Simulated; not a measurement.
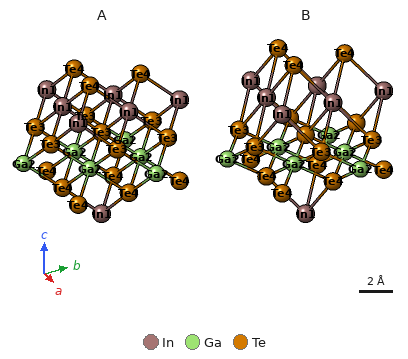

Two geometries of solid InGaTe2 (built on the layered alpha-NaFeO2 type) (coarse preliminary run), drawn at one scale. One is the start of a relaxation, the other its converged end. The picture is a ball-and-stick view of the atoms within 5.8 Å of the atom that moves most (axes of the conventional cell (3 times the calculation's cell)), seen slightly off an axis. Lengths and directions refer to the drawn axes.

Method: DFT PBE, scalar-relativistic, plane waves, PAW. Set-up: plane-wave cutoff 420 eV; k-point mesh 6 × 6 × 6; occupations gaussian; smearing width 0.1 eV; no spin polarisation; cell and atoms relaxed; force threshold 0.04 eV/Å; at most 70 steps.

Which one is relaxed?

Structure A is the relaxed one. Case: layered alpha-NaFeO2 type (R-3m, No. 166). Over 6 accepted moves (7 points after the start) the energy falls by 205 meV per atom. Largest force component: 1.8 eV/Å at the start, 0.023 eV/Å at the end. Pressure: 1.44 GPa at the start and −0.08 GPa at the end. The SCF was repeated once at an unchanged geometry on a basis and grid sized afresh for the cell, which shifted the energy by 0.4 meV per atom at most. The largest moves relative to the cell, 0.54 Å, are those of Te3 and Te4. Te3 goes along +c. In and Ga stay in place. Cell: a = b 4.335 → 4.327 Å (−0.2 %), c 22.883 → 21.149 Å (−7.6 %). Volume −7.9 %. Near-neighbour distances that change, for instance: Te3–Te4 3.561 → 4.230 Å, In1–Te3 3.571 → 3.090 Å, Ga2–Te3 2.805 → 3.026 Å. Bond angles that change, for instance: Ga2–Te4–Ga2 101.2° → 91.3°, Te3–Ga2–Te4 78.8° → 88.7°, Te3–Ga2–Te3 101.2° → 91.3°. The space group stays R-3m (No. 166).

Run time: the PBE cell relaxation behind this (4 atoms in its input) took 72 s of wall time on one thread of AMD EPYC 7R43 (Zen 3), with a peak memory of 0.52 GiB. Launch command: `dft run input.yaml --threads 1 --pin off --max-ram 2560MiB --backend cpu --events-out ev --progress --plain --runs-dir out`. The host was shared, and the program was a development build.
